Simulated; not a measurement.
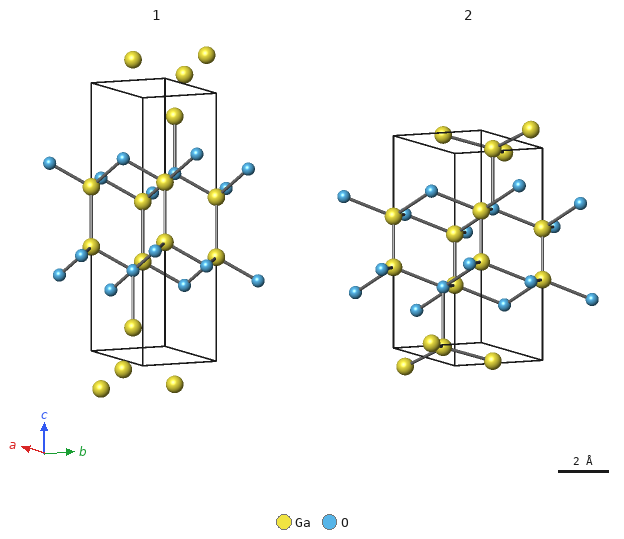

Two geometries of solid Ga₂O (a generated structure, set up in P-3m1) (coarse preliminary run), drawn at one scale. One is the start of a relaxation, the other its converged end. The picture is a ball-and-stick view of the cell of the calculation, seen from a free direction.

Computed with DFT PBEsol, scalar-relativistic, plane waves, PAW. Set-up: plane-wave cutoff 420 eV; k-point mesh 6 × 6 × 2; occupations gaussian; smearing width 0.1 eV; no spin polarisation; cell and atoms relaxed; force threshold 0.05 eV/Å; at most 80 steps.

**Which of the two is the end point?**

Structure 1 is the relaxed one. The largest moves relative to the cell, 0.86 Å, are those of Ga atoms. By element the largest moves are Ga 0.86 Å, O 0.08 Å. Cell: a = b 3.627 → 3.044 Å (−16.1 %), c 8.884 → 11.216 Å (+26.2 %). Volume −11.1 %. Near-neighbour distances that change, for instance: Ga–Ga 2.134 → 2.837 Å, Ga–Ga 2.132 → 2.513 Å, Ga–O 2.195 → 1.949 Å, Ga–O 2.514 → 2.395 Å. Near contacts open: Ga–Ga (2.13 → 2.84 Å). Bond angles that change, for instance: O–Ga–O 111.4° → 102.7°, Ga–O–Ga 111.4° → 102.7°, Ga–Ga–O 107.4° → 115.6°. The space group stays P-3m1 (No. 164). The energy falls by 4.347 eV per cell of the calculation in 13 accepted moves (16 points after the start). The largest force component goes from 4.9 to 0.021 eV/Å. The pressure goes from 4.65 to 0.11 GPa. The line search rejected the trial step at point 9 of the run, counted from 0. The SCF was repeated twice at an unchanged geometry on a basis and grid sized afresh for the cell, which shifted the energy by 0.178 eV per cell of the calculation at most.

Limits of the set-up: without a dispersion correction the spacing of layers or molecules that only dispersion holds together is unreliable.

A run of the PBEsol cell relaxation behind this (6 atoms in its input) took 18 s (wall time) on 2 threads of Intel Xeon 6975P-C (Granite Rapids), with a peak memory of 0.47 GiB. Launch command: `dft run input.yaml --threads 2 --pin off --max-ram 7168MiB --backend cpu --events-out ev --progress --plain --runs-dir out`. The host was shared, so the time is rough. The program was a development build.
